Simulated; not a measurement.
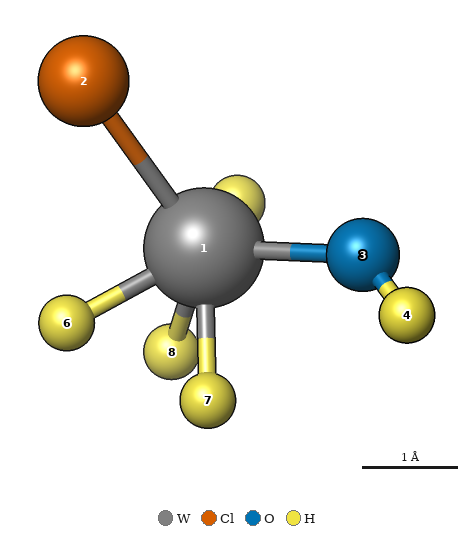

Figure 1. The starting structure (ball-and-stick view, seen at a tilt; atoms are numbered from 1 in the order of the input). Sticks mark near contacts. Bond lengths as drawn: Cl–W 2.33 Å, H–O 0.94 Å, H–W 1.65 to 1.68 Å and O–W 1.87 Å.

**WH5ClO: molecular dynamics**

System: WH5ClO.
Method: RHF/def2-SVP.

One setting was made poor on purpose. It belongs to a series of runs on one base structure; here: dynamics from the start. Figures and captions count atoms from 1; the log counts them from 0 in places.

**Input file**
```yaml
crystal:
  periodic: [false, false, false]
  atoms:
    - { symbol: W, position_ang: [0.189113, 0.104296, 0.259052] }
    - { symbol: Cl, position_ang: [-0.440177, 0.382342, 2.481392] }
    - { symbol: O, position_ang: [1.995363, -0.35815, 0.134179] }
    - { symbol: H, position_ang: [2.478717, -1.095562, -0.204823] }
    - { symbol: H, position_ang: [0.122728, 1.658661, -0.377705] }
    - { symbol: H, position_ang: [-1.22998, -0.763589, 0.258072] }
    - { symbol: H, position_ang: [0.068132, -1.193337, -0.755176] }
    - { symbol: H, position_ang: [-0.686797, 0.313439, -1.144691] }
basis:
  gaussian: { orbitals: def2-SVP }
hamiltonian:
  xc: hf
md:
  timestep: 2.5
  n_steps: 40
  ensemble: nvt_nose_hoover
  temperature: 1000.0
  initial_velocities: maxwell_boltzmann
  seed: 275390
  nose_hoover: { tau: 300.0, chain_length: 5 }
```

Run on 1 thread of Arm Neoverse V1, 24 GiB of memory available, shared host.

Command:
```bash
dft run input.yaml --threads 1 --pin off --max-ram 2048MiB --backend cpu --events-out ev --progress --plain --runs-dir out
```

**What the program printed**
```
Engine: dft, aarch64-unknown-linux-gnu
Functional definition: HF
  exchange = exact_x
  correlation = 0
940 factors; integrals over basis functions are off by at most 4.4e-4 eV
mean field evaluation 1: about -16416.6099 eV, gradient 3.8e1 eV
mean field evaluation 2: about -16416.7825 eV, gradient 3.8e1 eV
mean field evaluation 4: about -16419.8383 eV, gradient 3.7e0 eV
mean field evaluation 8: about -16419.8959 eV, gradient 3.7e-1 eV
mean field -16419.89711653 eV, -603.4200892265 hartree, gradient 1.9e-5 eV, S^2 0.000000; 0 other end points of the search recorded, 0 dependent functions left out
the calculation of the forces begins
reference -16419.89711653 eV, -603.4200892265 hartree; 22, 22 occupied and 67, 67 virtual orbitals, 940 factors
md step     0: t =     0.00 fs  T =  1000.0 K  F+E_penalty+E_count = -16419.89711653 eV  E_kin = 0.775560 eV  conserved = -16419.12155654 eV  (42 SCF iters)
these checks for a lower state are left out or cut short: starts, cluster_reference, orbital_swaps, neighbouring_geometries, increment
940 factors; integrals over basis functions are off by at most 7.8e-4 eV
mean field evaluation 16: about -16419.1858 eV, gradient 7.8e1 eV
mean field -16419.63685065 eV, -603.4105246318 hartree, gradient 2.5e-5 eV, S^2 0.000000; 0 other end points of the search recorded, 0 dependent functions left out
[... from here on the field's lines of each further geometry are left out, up to the last ...]
md step     1: t =     2.50 fs  T =   809.2 K  F+E_penalty+E_count = -16419.63685065 eV  E_kin = 0.627605 eV  conserved = -16419.00924808 eV  (41 SCF iters)
md step     2: t =     5.00 fs  T =   615.0 K  F+E_penalty+E_count = -16419.37676219 eV  E_kin = 0.476977 eV  conserved = -16418.89980327 eV  (42 SCF iters)
md step     3: t =     7.50 fs  T =   510.3 K  F+E_penalty+E_count = -16418.91400811 eV  E_kin = 0.395732 eV  conserved = -16418.51832928 eV  (49 SCF iters)
md step     4: t =    10.00 fs  T =   719.6 K  F+E_penalty+E_count = -16419.40410897 eV  E_kin = 0.558123 eV  conserved = -16418.84610858 eV  (43 SCF iters)
md step     5: t =    12.50 fs  T =  4093.7 K  F+E_penalty+E_count = -16417.37887272 eV  E_kin = 3.174898 eV  conserved = -16414.20427379 eV  (41 SCF iters)
md step     6: t =    15.00 fs  T = 18045.7 K  F+E_penalty+E_count = -16412.60935251 eV  E_kin = 13.995561 eV  conserved = -16398.60803257 eV  (59 SCF iters)
md step     7: t =    17.50 fs  T = 14471.7 K  F+E_penalty+E_count = -16410.30132475 eV  E_kin = 11.223639 eV  conserved = -16399.04051379 eV  (65 SCF iters)
md step     8: t =    20.00 fs  T = 13787.5 K  F+E_penalty+E_count = -16409.93319058 eV  E_kin = 10.693062 eV  conserved = -16399.15406381 eV  (61 SCF iters)
md step     9: t =    22.50 fs  T = 13577.8 K  F+E_penalty+E_count = -16409.86391755 eV  E_kin = 10.530416 eV  conserved = -16399.18104407 eV  (57 SCF iters)
md step    10: t =    25.00 fs  T = 13237.8 K  F+E_penalty+E_count = -16409.66283050 eV  E_kin = 10.266674 eV  conserved = -16399.16049420 eV  (53 SCF iters)
md step    11: t =    27.50 fs  T = 13095.1 K  F+E_penalty+E_count = -16409.63962694 eV  E_kin = 10.155998 eV  conserved = -16399.14882350 eV  (48 SCF iters)
md step    12: t =    30.00 fs  T = 13385.0 K  F+E_penalty+E_count = -16409.96850230 eV  E_kin = 10.380890 eV  conserved = -16399.13572941 eV  (53 SCF iters)
md step    13: t =    32.50 fs  T = 14151.4 K  F+E_penalty+E_count = -16410.83120396 eV  E_kin = 10.975244 eV  conserved = -16399.26388067 eV  (55 SCF iters)
md step    14: t =    35.00 fs  T = 18096.6 K  F+E_penalty+E_count = -16410.10996446 eV  E_kin = 14.035002 eV  conserved = -16395.29470025 eV  (59 SCF iters)
md step    15: t =    37.50 fs  T = 25709.2 K  F+E_penalty+E_count = -16407.15119681 eV  E_kin = 19.939036 eV  conserved = -16386.13432814 eV  (120 SCF iters)
md step    16: t =    40.00 fs  T = 22526.2 K  F+E_penalty+E_count = -16405.00615220 eV  E_kin = 17.470424 eV  conserved = -16386.07450323 eV  (71 SCF iters)
md step    17: t =    42.50 fs  T = 20117.2 K  F+E_penalty+E_count = -16403.53377193 eV  E_kin = 15.602127 eV  conserved = -16386.08365795 eV  (94 SCF iters)
md step    18: t =    45.00 fs  T = 18494.1 K  F+E_penalty+E_count = -16402.68897321 eV  E_kin = 14.343245 eV  conserved = -16386.11036002 eV  (99 SCF iters)
md step    19: t =    47.50 fs  T = 17313.4 K  F+E_penalty+E_count = -16402.16025300 eV  E_kin = 13.427605 eV  conserved = -16386.10820036 eV  (87 SCF iters)
md step    20: t =    50.00 fs  T = 16486.5 K  F+E_penalty+E_count = -16401.92721788 eV  E_kin = 12.786235 eV  conserved = -16386.12490999 eV  (83 SCF iters)
md step    21: t =    52.50 fs  T = 15731.3 K  F+E_penalty+E_count = -16401.74483740 eV  E_kin = 12.200577 eV  conserved = -16386.13506683 eV  (68 SCF iters)
md step    22: t =    55.00 fs  T = 14969.3 K  F+E_penalty+E_count = -16401.52100207 eV  E_kin = 11.609618 eV  conserved = -16386.11196964 eV  (62 SCF iters)
md step    23: t =    57.50 fs  T = 14428.9 K  F+E_penalty+E_count = -16401.50548520 eV  E_kin = 11.190495 eV  conserved = -16386.13018787 eV  (59 SCF iters)
md step    24: t =    60.00 fs  T = 13935.3 K  F+E_penalty+E_count = -16401.50442902 eV  E_kin = 10.807629 eV  conserved = -16386.13191733 eV  (67 SCF iters)
md step    25: t =    62.50 fs  T = 13401.5 K  F+E_penalty+E_count = -16401.45940290 eV  E_kin = 10.393658 eV  conserved = -16386.12950301 eV  (58 SCF iters)
md step    26: t =    65.00 fs  T = 12861.7 K  F+E_penalty+E_count = -16401.40170189 eV  E_kin = 9.975007 eV  conserved = -16386.13160757 eV  (57 SCF iters)
md step    27: t =    67.50 fs  T = 12283.0 K  F+E_penalty+E_count = -16401.29467552 eV  E_kin = 9.526220 eV  conserved = -16386.13040778 eV  (59 SCF iters)
md step    28: t =    70.00 fs  T = 11760.2 K  F+E_penalty+E_count = -16401.20334385 eV  E_kin = 9.120757 eV  conserved = -16386.11949055 eV  (58 SCF iters)
md step    29: t =    72.50 fs  T = 11413.2 K  F+E_penalty+E_count = -16401.25583216 eV  E_kin = 8.851629 eV  conserved = -16386.13253134 eV  (62 SCF iters)
md step    30: t =    75.00 fs  T = 11103.5 K  F+E_penalty+E_count = -16401.30969089 eV  E_kin = 8.611423 eV  conserved = -16386.13279849 eV  (80 SCF iters)
md step    31: t =    77.50 fs  T = 10779.9 K  F+E_penalty+E_count = -16401.33915533 eV  E_kin = 8.360449 eV  conserved = -16386.13463916 eV  (61 SCF iters)
md step    32: t =    80.00 fs  T = 10411.0 K  F+E_penalty+E_count = -16401.31646647 eV  E_kin = 8.074394 eV  conserved = -16386.13571440 eV  (64 SCF iters)
md step    33: t =    82.50 fs  T =  9968.2 K  F+E_penalty+E_count = -16401.21338840 eV  E_kin = 7.730960 eV  conserved = -16386.13156536 eV  (75 SCF iters)
md step    34: t =    85.00 fs  T =  9560.8 K  F+E_penalty+E_count = -16401.11487515 eV  E_kin = 7.414955 eV  conserved = -16386.12250980 eV  (80 SCF iters)
md step    35: t =    87.50 fs  T =  9294.6 K  F+E_penalty+E_count = -16401.13055203 eV  E_kin = 7.208529 eV  conserved = -16386.13345652 eV  (78 SCF iters)
md step    36: t =    90.00 fs  T =  9044.6 K  F+E_penalty+E_count = -16401.13626357 eV  E_kin = 7.014602 eV  conserved = -16386.13490337 eV  (87 SCF iters)
md step    37: t =    92.50 fs  T =  8776.2 K  F+E_penalty+E_count = -16401.10828413 eV  E_kin = 6.806470 eV  conserved = -16386.12912460 eV  (71 SCF iters)
md step    38: t =    95.00 fs  T =  8570.8 K  F+E_penalty+E_count = -16401.12678509 eV  E_kin = 6.647183 eV  conserved = -16386.13201733 eV  (77 SCF iters)
md step    39: t =    97.50 fs  T =  8377.1 K  F+E_penalty+E_count = -16401.14589020 eV  E_kin = 6.496926 eV  conserved = -16386.13598778 eV  (101 SCF iters)
the calculation of the forces begins
reference -16401.13461482 eV, -602.7305800062 hartree; 22, 22 occupied and 67, 67 virtual orbitals, 921 factors
921 factors; integrals over basis functions are off by at most 5.0e-4 eV
mean field evaluation 512: about -16379.6759 eV, gradient 6.7e1 eV
mean field evaluation 544: about -16388.7366 eV, gradient 4.1e0 eV
mean field evaluation 576: about -16388.9177 eV, gradient 1.3e1 eV
mean field evaluation 608: about -16381.7196 eV, gradient 5.2e1 eV
mean field evaluation 640: about -16379.2370 eV, gradient 4.8e1 eV
mean field -16401.13461482 eV, -602.7305800062 hartree, gradient 4.5e-6 eV, S^2 0.000000; 3 other end points of the search recorded, 0 dependent functions left out
the calculation of the forces begins
reference -16401.13461482 eV, -602.7305800062 hartree; 22, 22 occupied and 67, 67 virtual orbitals, 921 factors
md step    40: t =   100.00 fs  T =  8173.6 K  F+E_penalty+E_count = -16401.13461482 eV  E_kin = 6.339099 eV  conserved = -16386.12588571 eV  (305 SCF iters)
```

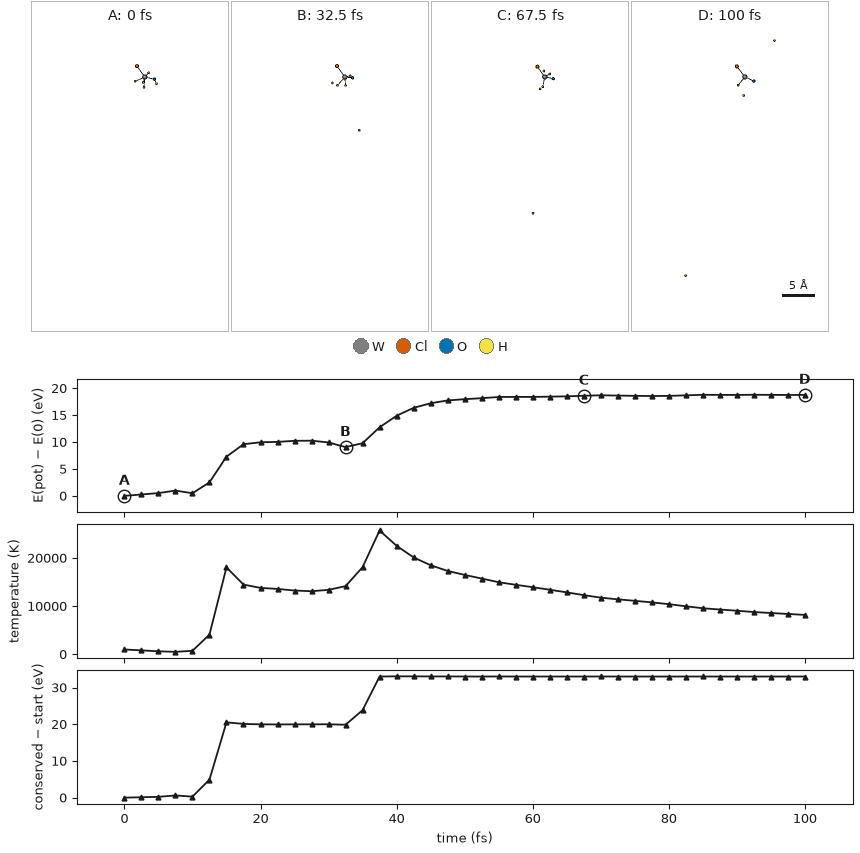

Figure 2. Frames of the molecular dynamics (ball-and-stick, seen at a tilt) above the curves, on which the letters mark them. The trajectory kept here has 41 frames over 100 fs. The temperature starts at 1000 K, ranges from 510 to 25709 K and averages 11492 K over the second half. The potential energy ends 18.763 eV above its first value. The conserved quantity stays within 33 eV. After an unweighted best fit of the last frame on the first, the root-mean-square displacement is 11.94 Å, and H4 has moved furthest (27.33 Å).

```
Total energy: -16401.13461482 eV, -602.7305800062 hartree
Atom 0 at     0.218480     0.137972     0.364383 Å, force     4.227115    -0.018157     0.413037 eV/Å
Atom 1 at    -0.765112     0.300627     2.441062 Å, force     0.064020     0.261732    -0.299747 eV/Å
Atom 2 at     1.662188     0.858708    -0.183873 Å, force    -3.119894    -1.224090     1.083071 eV/Å
Atom 3 at    17.342955   -27.137268    -8.021339 Å, force    -0.002420     0.002900    -0.000118 eV/Å
Atom 4 at    -0.817145     0.097594    -0.915788 Å, force    -0.592621     0.046242    -0.791640 eV/Å
Atom 5 at     5.432825    -1.482930     2.868417 Å, force    -0.209947     0.060082    -0.091460 eV/Å
Atom 6 at   -10.622396     6.355950    -9.398862 Å, force     0.002428    -0.002906     0.000133 eV/Å
Atom 7 at     0.776231    -1.495842     0.499360 Å, force    -0.368681     0.874196    -0.313275 eV/Å
Dipole moment:    -0.833506     0.032350    -0.192299 e Å
```

**Trajectory as extended XYZ (Å, eV, eV/Å), 12 of the 41 frames kept, from step=0 to step=40**
```
8
Properties=species:S:1:pos:R:3:forces:R:3 step=0 time_fs=0.0 energy=-16419.89712 temperature=1000.0
W     0.1891    0.1043    0.2591    0.0099  -0.0013  -0.0007
Cl   -0.4402    0.3823    2.4814   -0.0016   0.0005   0.0027
O     1.9954   -0.3582    0.1342   -0.0088   0.0154   0.0079
H     2.4787   -1.0956   -0.2048    0.0050  -0.0123  -0.0049
H     0.1227    1.6587   -0.3777    0.0019   0.0021  -0.0015
H    -1.2300   -0.7636    0.2581    0.0005  -0.0018  -0.0015
H     0.0681   -1.1933   -0.7552   -0.0027  -0.0018  -0.0034
H    -0.6868    0.3134   -1.1447   -0.0041  -0.0009   0.0015
8
Properties=species:S:1:pos:R:3:forces:R:3 step=4 time_fs=10.0 energy=-16419.40411 temperature=719.6
W     0.1874    0.1121    0.2629   -1.3983  -3.0633  -1.6110
Cl   -0.4209    0.3646    2.4775   -0.4262   0.1782   0.5125
O     1.9354   -0.3608    0.1300    2.6858  -0.6063   0.4131
H     2.4602   -1.1360   -0.1047   -0.7410   0.9518   0.1133
H     0.1808    1.4920   -0.6018   -0.0870   0.9732  -0.6987
H    -1.2606   -0.7616   -0.0777    0.3467   0.7159   0.9089
H     0.2224   -1.3051   -0.5755   -0.3956   0.2348   0.0871
H    -0.2660   -0.1301   -1.3592    0.0158   0.6158   0.2747
8
Properties=species:S:1:pos:R:3:forces:R:3 step=7 time_fs=17.5 energy=-16410.30133 temperature=14471.7
W     0.1838    0.1133    0.2602    3.9032   3.3838  -1.1255
Cl   -0.4135    0.3537    2.4826   -0.5277   0.2734   0.6652
O     1.8831   -0.2351    0.1853   -0.5402  -1.0458   0.2460
H     3.5400   -3.0534   -0.6764   -0.4080   0.6971   0.2039
H     0.1821    1.4650   -0.8924   -0.1616  -0.8109   1.0237
H    -1.3337   -0.5743    0.1073   -1.0994  -1.5805  -0.1756
H     0.1513   -1.3693   -0.4300   -0.5355  -0.7776  -0.6761
H     0.0218   -0.1432   -1.3951   -0.6308  -0.1393  -0.1617
8
Properties=species:S:1:pos:R:3:forces:R:3 step=11 time_fs=27.5 energy=-16409.63963 temperature=13095.1
W     0.1876    0.1196    0.2510   -4.3604  -1.7913   0.6285
Cl   -0.4152    0.3464    2.5033   -0.4528   0.4125   0.1548
O     1.7771   -0.0162    0.3014    4.3402  -0.7500  -0.0881
H     5.6083   -6.5983   -1.7539   -0.0614   0.0600   0.0197
H     0.0695    1.2715   -0.8634   -0.1565   1.4820  -0.8370
H    -1.6554   -1.0616    0.3305    1.4764  -0.2106  -0.4428
H    -0.3592   -1.4510   -0.4822   -0.4656   0.8972   0.5459
H    -0.0428   -0.2022   -1.4064   -0.3200  -0.0998   0.0191
8
Properties=species:S:1:pos:R:3:forces:R:3 step=15 time_fs=37.5 energy=-16407.15120 temperature=25709.2
W     0.1792    0.1252    0.2413    0.0607  -2.5336   3.1679
Cl   -0.4296    0.3476    2.5258   -0.3210   0.2103  -1.4196
O     1.8381    0.1607    0.4095   -1.5606  -0.3975  -1.2845
H     7.5668   -9.9992   -2.7868   -0.0291   0.0317   0.0090
H    -0.0952    1.4607   -0.7391   -0.1320  -0.0083  -0.2774
H    -0.6153   -2.1064    0.7220    0.8118   2.2769  -1.1292
H    -1.7810   -0.9049   -0.7619    1.2260   0.3291   0.5556
H    -0.3839   -0.3534   -1.3574   -0.0558   0.0915   0.3783
8
Properties=species:S:1:pos:R:3:forces:R:3 step=18 time_fs=45.0 energy=-16402.68897 temperature=18494.1
W     0.1749    0.1269    0.2426    3.4603   0.7272   5.0024
Cl   -0.4472    0.3498    2.5215   -0.2092  -0.2362  -2.1900
O     1.8523    0.2745    0.4437   -3.7040  -0.4252  -2.1311
H     8.9706  -12.4482   -3.5309   -0.0164   0.0174   0.0026
H    -0.2418    1.5749   -0.6081    0.2290  -0.8039   0.2121
H     0.8638   -2.9899    1.8492   -0.4191   1.0986  -0.9010
H    -3.1459    0.1495   -2.0527    0.0774   0.0023   0.0591
H    -0.5774   -0.3818   -1.2156    0.5822  -0.3802  -0.0540
8
Properties=species:S:1:pos:R:3:forces:R:3 step=22 time_fs=55.0 energy=-16401.52100 temperature=14969.3
W     0.1800    0.1294    0.2667   -3.6558  -2.1263   2.7369
Cl   -0.4749    0.3479    2.4703   -0.3731  -0.3428  -0.9082
O     1.7411    0.4034    0.3861    4.0321   0.5814  -1.1358
H    10.7417  -15.5467   -4.4743   -0.0093   0.0105   0.0010
H    -0.3123    1.4324   -0.5247   -0.3375   1.3274  -0.9729
H     2.4573   -3.2294    2.5855   -0.3622   0.3945  -0.3568
H    -4.7488    1.4714   -3.6111    0.0250  -0.0132   0.0127
H    -0.4618   -0.6568   -1.1986    0.6808   0.1686   0.6232
8
Properties=species:S:1:pos:R:3:forces:R:3 step=25 time_fs=62.5 energy=-16401.45940 temperature=13401.5
W     0.1760    0.1290    0.2931    0.7883   1.8231  -0.5944
Cl   -0.5011    0.3405    2.4164   -0.7541  -0.3427   0.6191
O     1.7596    0.5064    0.2959    0.3299  -0.1990  -0.4603
H    11.9899  -17.7345   -5.1418   -0.0067   0.0079   0.0006
H    -0.3735    1.5002   -0.6777    0.1562  -1.1066   0.6207
H     3.3576   -3.1242    2.8601   -0.3001   0.2372  -0.2266
H    -5.8657    2.4001   -4.7050    0.0118  -0.0095   0.0050
H    -0.0706   -0.8849   -1.0477   -0.2253  -0.4105   0.0360
8
Properties=species:S:1:pos:R:3:forces:R:3 step=29 time_fs=72.5 energy=-16401.25583 temperature=11413.2
W     0.1773    0.1331    0.3235    4.9351   0.0438  -2.9566
Cl   -0.5517    0.3243    2.3659   -0.9449  -0.0491   1.9047
O     1.7785    0.6215    0.1648   -3.0638  -0.8238   0.3316
H    13.5503  -20.4723   -5.9786   -0.0048   0.0059   0.0004
H    -0.5401    1.2305   -0.7403   -0.2281  -0.1236   0.0385
H     4.2501   -2.8050    3.0267   -0.2269   0.1376  -0.1352
H    -7.2569    3.5573   -6.0727    0.0085  -0.0072   0.0041
H     0.2722   -1.3556   -0.6344   -0.4751   0.8163   0.8125
8
Properties=species:S:1:pos:R:3:forces:R:3 step=33 time_fs=82.5 energy=-16401.21339 temperature=9968.2
W     0.1975    0.1387    0.3404   -2.4106  -1.9261   0.5481
Cl   -0.6226    0.3077    2.3655   -0.5453   0.3245   1.5206
O     1.6726    0.6951    0.0505    3.1866   1.1346  -0.8485
H    15.0039  -23.0254   -6.7601   -0.0037   0.0047   0.0003
H    -0.8191    0.8674   -0.7505   -0.2782   0.2868  -0.6925
H     4.8708   -2.3759    3.0531   -0.1951   0.0948  -0.1036
H    -8.5489    4.6320   -7.3470    0.0067  -0.0056   0.0033
H     0.2523   -1.5392    0.1431    0.2397   0.0864  -0.4276
8
Properties=species:S:1:pos:R:3:forces:R:3 step=36 time_fs=90.0 energy=-16401.13626 temperature=9044.6
W     0.2072    0.1386    0.3514   -0.9833  -0.3883  -0.4216
Cl   -0.6831    0.3007    2.3922   -0.2364   0.4037   0.7401
O     1.6735    0.7747   -0.0530    0.1317  -0.2043  -0.1425
H    16.0347  -24.8368   -7.3153   -0.0030   0.0037   0.0000
H    -0.9897    0.5568   -0.8837    0.8316  -0.2321   0.5082
H     5.1894   -2.0102    3.0061   -0.1967   0.0778  -0.0957
H    -9.4631    5.3923   -8.2506    0.0038  -0.0039   0.0010
H     0.3305   -1.5552    0.4838    0.4523   0.3434  -0.5895
8
Properties=species:S:1:pos:R:3:forces:R:3 step=40 time_fs=100.0 energy=-16401.13461 temperature=8173.6
W     0.2185    0.1380    0.3644    4.2271  -0.0182   0.4130
Cl   -0.7651    0.3006    2.4411    0.0640   0.2617  -0.2997
O     1.6622    0.8587   -0.1839   -3.1199  -1.2241   1.0831
H    17.3430  -27.1373   -8.0213   -0.0024   0.0029  -0.0001
H    -0.8171    0.0976   -0.9158   -0.5926   0.0462  -0.7916
H     5.4328   -1.4829    2.8684   -0.2099   0.0601  -0.0915
H   -10.6224    6.3560   -9.3989    0.0024  -0.0029   0.0001
H     0.7762   -1.4958    0.4994   -0.3687   0.8742  -0.3133
```

**Summary**

| quantity | value |
| --- | --- |
| outcome | finished |
| mean temperature over the second half | 11492 K |
| trajectory | 40 steps, 100 fs |
| ensemble | nvt_nose_hoover |
| temperature in the input | 1000.0 K |
| time step | 2.5 fs |
| potential energy (last step) | −16401.1346 eV |
| mean-field energy (last step) | −16401.1346 eV |
| largest force (length of the vector) (last step) | 4.247 eV/Å |
| wall time | 82 s |
| peak memory | 0.18 GiB |

**Notes**

A deliberately poor setting: time step. So short a trajectory is not equilibrated. The temperature stays far from the 1000 K of the thermostat over the second half: the run isn't equilibrated. The integration failed: the conserved energy drifts or the temperature runs away, so the later frames and the averages aren't results; the time step is too long for this system.
